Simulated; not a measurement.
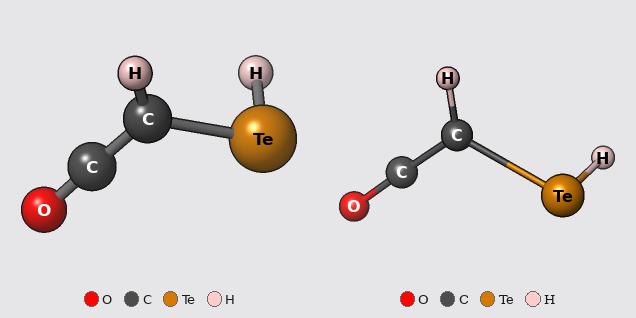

Simulated data, not a measurement (program: the program).

Two views of one molecule.

### Give the formula.

C2H2OTe, 6 atoms: 2 carbon, 2 hydrogen, 1 oxygen and 1 tellurium.

### Give the symmetry (Schoenflies symbol).

C1.

### How many atoms are distinct by symmetry?

6: 1 O, 1 C, 1 C, 1 Te, 1 H, 1 H.

### How many bonds of each kind are drawn?

1 C–O, 1 C–H, 1 C–C, 1 C–Te, 1 Te–H. Sticks follow a distance rule.

The run behind this (6 atoms in its input) needed 9.5 s of wall time on 2 threads of Arm Neoverse V2. The host was shared with other jobs. The program was a development build.
